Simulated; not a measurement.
Input file:

```
crystal:
  periodic: [false, false, false]
  atoms:
    - {symbol: C, position_ang: [-1.338873, -0.464819, 2.137595]}
    - {symbol: Si, position_ang: [0.178076, 0.080535, 1.177385]}
    - {symbol: Si, position_ang: [-0.118655, -0.145107, -1.138981]}
    - {symbol: C, position_ang: [1.317911, 0.495699, -2.133261]}
    - {symbol: F, position_ang: [-1.442263, 0.677077, -1.561082]}
    - {symbol: H, position_ang: [-2.208713, 0.128774, 1.848282]}
    - {symbol: H, position_ang: [-1.564544, -1.515028, 1.940481]}
    - {symbol: H, position_ang: [-1.183812, -0.344398, 3.211831]}
    - {symbol: H, position_ang: [1.362546, -0.741848, 1.564209]}
    - {symbol: H, position_ang: [0.508508, 1.501080, 1.491089]}
    - {symbol: H, position_ang: [-0.381931, -1.569403, -1.495180]}
    - {symbol: H, position_ang: [1.122270, 0.400766, -3.204096]}
    - {symbol: H, position_ang: [1.517427, 1.545936, -1.909536]}
    - {symbol: H, position_ang: [2.219157, -0.078365, -1.899938]}
basis:
  gaussian: {orbitals: def2-TZVPP}
hamiltonian: {xc: pbe0, dispersion: d4}
output: {orbitals: {seedname: orbitals}}
```

Command:

```sh
dft run in.yaml --threads 4 --pin off --events-out ev --progress --plain --max-ram 10444MiB
```

Geometry: PBE0-D4/def2-TZVP.

The calculation used an electronic-structure code, RKS PBE0-D4/def2-TZVPP.

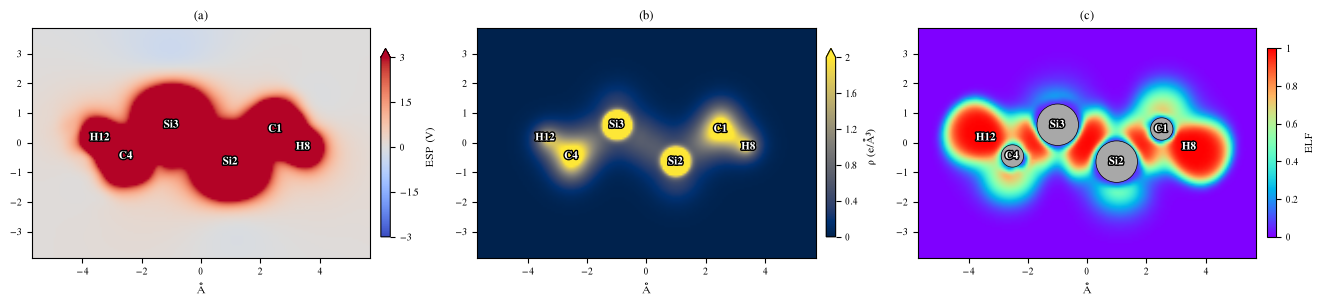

C$_{2}$H$_{9}$FSi$_{2}$ (SMILES C[SiH2][SiH](C)F). (a) electrostatic potential; (b) electron density; (c) ELF on the plane of atoms Si2, C1 and H8. Grey discs cover the atomic cores in the ELF map.

Q: Interpret the plot.

A: The section cuts through C, Si and H sites.
C–Si (1.86 Å): ρ is about 0.99 e/Å³ halfway; the ELF peaks at about 0.95 between the atoms; a covalent bond.
Si–Si (2.35 Å): the density is about 0.66 e/Å³ at the midpoint; the ELF peaks at about 1 between the atoms (localised, covalent bonding).
C–H (1.09 Å): ρ is about 1.9 e/Å³ halfway; the ELF climbs to about 1 towards the hydrogen, as it does in any bond to H (a covalent bond by its length).
Outside the dense part of the molecule the potential is most negative (−0.4 V) near F5, which lies off the plane.

Time and hardware: the PBE0-D4/def2-TZVPP single point behind this (14 atoms in its input) needed 1.9 s (wall time) on 4 threads of AMD EPYC 9R45. The host was shared, so the time is rough. The program was a development build.
